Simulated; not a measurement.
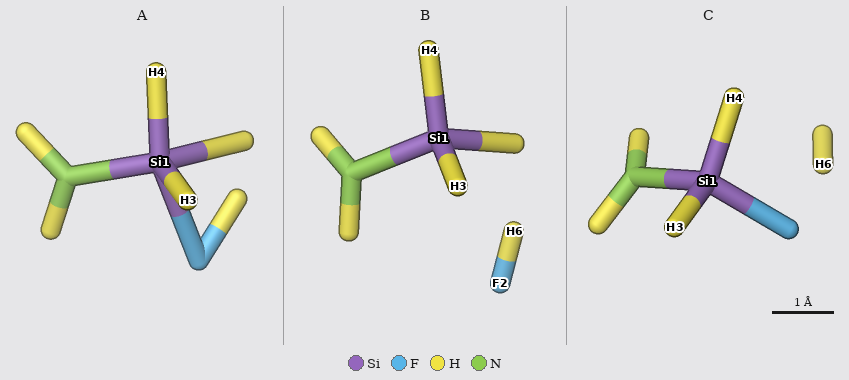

Three geometries of SiNH$_{6}$F: a saddle point and the two minima that it joins, in shuffled order. Style: stick. Shown at a tilt. Sticks join atoms that are closer than about 1.2 times the sum of their covalent radii (a little more with hydrogen).

Stationary points at PBE0-D4/def2-TZVP, single-point energies with CCSD(T)/CBS, SPW92 (LDA), r2SCAN0-D4, RPA@PBE (def2-TZVPP where no basis is named). The energies are electronic, without zero-point or thermal terms, and both ends are the minima reached downhill from the saddle, with any fragments still in contact. CCSD(T)/CBS stands for a frozen-core estimate: MP2 correlation extrapolated from def2-TZVPP and def2-QZVPP, CCSD(T) minus MP2 from the smaller set.

Question: Which frame is the transition state, what reaction does it lead through, and what barrier is to be expected?

Answer: Frame A is the saddle point. Counted by bonded pieces, C holds H₂ + SiH₄NF and B holds HF + SiH₅N. From C over the saddle to B, bonds form: H–Si (4.00 → 1.70 → 1.51 Å), F–H (2.72 → 1.20 → 0.93 Å). Bonds break: F–Si (1.61 → 1.97 → 3.31 Å), H–H (0.75 → 0.97 → 1.70 Å). The saddle has one imaginary mode, 1036i cm⁻¹. With CCSD(T)/CBS the barrier is 59.2 kcal/mol from C and 28.3 kcal/mol from B, and B lies 30.8 kcal/mol above C.

```tsv
level	barrier from C (kcal/mol)	barrier from B (kcal/mol)	B less C (kcal/mol)
CCSD(T)/CBS	59.2	28.3	30.8
SPW92 (LDA)	40.4	14.3	26.1
r2SCAN0-D4	56.0	25.5	30.5
RPA@PBE	58.9	28.8	30.1
```

Against CCSD(T)/CBS, RPA@PBE comes closest on the barrier from C (−0.3 kcal/mol) and SPW92 (LDA) misses most (−18.8 kcal/mol).

Limits of the set-up: the start holds two separate molecules, 2.7 Å apart at their closest, whose relative position is a soft coordinate.

Time and hardware: 12 of the runs behind this (inputs of 9 atoms) took 0.8 to 60 s of wall time each (median 3.1 s), on 2 threads of Arm Neoverse V2. For example: r2SCAN0-D4/def2-TZVPP (3 runs), 3.1 to 3.2 s each; PBE0-D4/def2-TZVP vibrational analysis (3 runs), 57 to 60 s each. Launch command: `dft run in.yaml --threads 2 --pin off --events-out ev --progress --plain --max-ram 4352MiB`. The times give a sense of scale, and aren't a controlled comparison. The hosts were shared with other jobs. The program was a development build.
